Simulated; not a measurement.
```sh
dft run in.yaml --threads 2 --pin off --events-out ev --progress --plain --max-ram 4352MiB
```

```yaml
crystal:
  periodic: [false, false, false]
  atoms:
    - {symbol: N, position_ang: [-0.023008, -1.253697, 0.071496]}
    - {symbol: Sn, position_ang: [0.141196, 0.449343, -0.580650]}
    - {symbol: H, position_ang: [-0.056582, 2.618474, 0.856184]}
    - {symbol: H, position_ang: [-0.205377, -1.395187, 1.067767]}
    - {symbol: H, position_ang: [0.384590, 1.600830, -1.762070]}
    - {symbol: H, position_ang: [-0.163934, 2.068919, 1.368913]}
basis:
  gaussian: {orbitals: def2-TZVPP}
total_charge: 1
hamiltonian: {xc: pbe, dispersion: d4}
```

Work out the structure from the coordinates.

Formula H4NSn(+). Judged by distances it falls into 2 fragments: H2NSn, H2. This geometry has Cs symmetry. All atoms lie on one plane. Coordination: 1 N bent; 1 Sn bent.

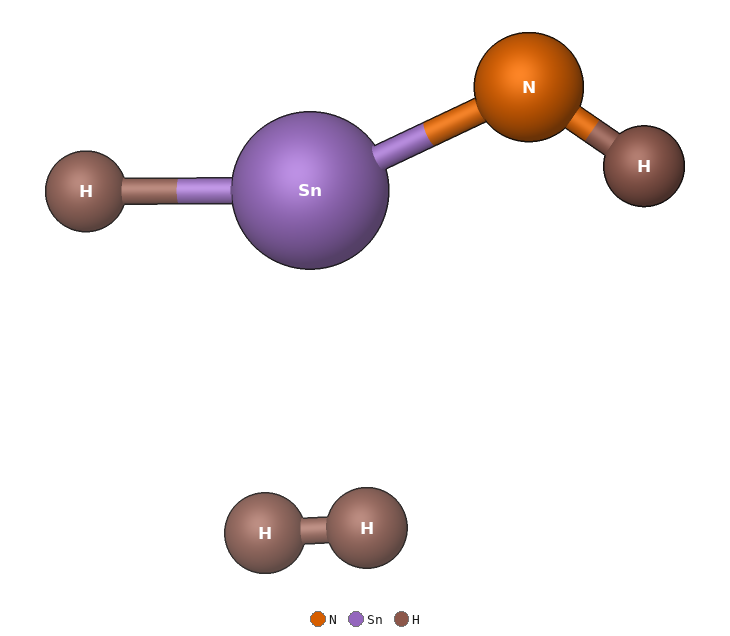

The PBE-D4/def2-TZVPP run behind this (6 atoms in its input) needed 1.1 s on 2 threads of Arm Neoverse V2. The host was shared with other jobs. The program was a development build.
